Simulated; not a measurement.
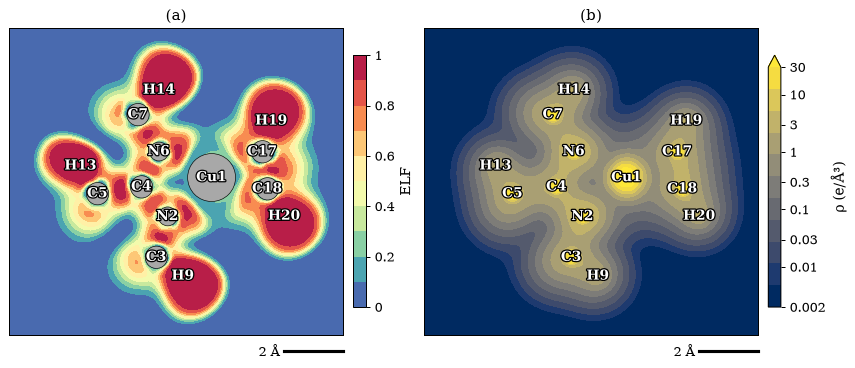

Figure. C6H11CuN2 (Cu(amdMe)(C2H2)). (a) electron localisation function; (b) electron density on the plane of atoms Cu1, C4 and N6. Grey discs cover the atomic cores in the ELF map.

Geometry: r2SCAN-D4/def2-SVP.

The calculation used RKS PBE0-D4/def2-TZVP.

Input file:

```
crystal:
  periodic: [false, false, false]
  atoms:
    - {symbol: Cu, position_ang: [-0.820044, -1.410243, -0.069251]}
    - {symbol: N, position_ang: [0.950659, -0.529870, -0.154040]}
    - {symbol: C, position_ang: [2.368262, -0.688753, -0.293064]}
    - {symbol: C, position_ang: [0.370367, 0.655712, 0.031531]}
    - {symbol: C, position_ang: [1.146654, 1.941734, 0.093190]}
    - {symbol: N, position_ang: [-0.952712, 0.555074, 0.144315]}
    - {symbol: C, position_ang: [-1.829351, 1.673531, 0.339344]}
    - {symbol: H, position_ang: [2.795473, -0.103373, -1.133985]}
    - {symbol: H, position_ang: [2.602201, -1.745788, -0.489893]}
    - {symbol: H, position_ang: [2.935425, -0.399785, 0.617328]}
    - {symbol: H, position_ang: [1.650956, 2.128325, -0.870161]}
    - {symbol: H, position_ang: [1.937555, 1.875328, 0.858208]}
    - {symbol: H, position_ang: [0.506303, 2.803450, 0.322833]}
    - {symbol: H, position_ang: [-2.868166, 1.314276, 0.392121]}
    - {symbol: H, position_ang: [-1.790502, 2.414025, -0.486270]}
    - {symbol: H, position_ang: [-1.636644, 2.226784, 1.282018]}
    - {symbol: C, position_ang: [-2.273728, -2.674890, -0.052760]}
    - {symbol: C, position_ang: [-1.187081, -3.295856, -0.222125]}
    - {symbol: H, position_ang: [-3.348082, -2.572475, 0.062818]}
    - {symbol: H, position_ang: [-0.557564, -4.167206, -0.372166]}
basis:
  gaussian: {orbitals: def2-TZVP, initial_orbitals: start.molden}
hamiltonian: {xc: pbe0, dispersion: d4}
scf: {omitted_lower_state_checks: [starts]}
output: {orbitals: {seedname: orbitals}}
```

Launched as:

```sh
dft run in.yaml --threads 4 --pin off --events-out ev --progress --plain --max-ram 4787MiB
```

**Read the bonding off the picture.**

The section cuts through Cu, N, C and H sites.
C–C (1.26 Å): ρ is about 2.6 e/Å³ halfway; the ELF peaks at about 0.85 between the atoms: a multiple bond.
C–N (1.33 Å): ρ is about 2.5 e/Å³ halfway; the ELF peaks at about 0.90 between the atoms; a covalent bond.
C–Cu (1.93 Å): ρ at the midpoint is about 0.74 e/Å³; the ELF peaks at about 0.75 in the valence shell of C, 0.7 Å from its nucleus, and is about 0.25 at the midpoint.
Cu–N (1.98 Å): the density is about 0.62 e/Å³ at the midpoint; the ELF peaks at about 0.90 in the valence shell of N, 0.6 Å from its nucleus, and is about 0.20 at the midpoint.
C–H (1.09 Å): ρ is about 2 e/Å³ halfway; the ELF climbs to about 1 towards the hydrogen, as it does in any bond to H; a covalent bond by its length.

Timing: the PBE0-D4/def2-TZVP single point behind this (20 atoms in its input) needed 14 s on 4 threads of Arm Neoverse V1. The host was shared with other jobs. The program was a development build.
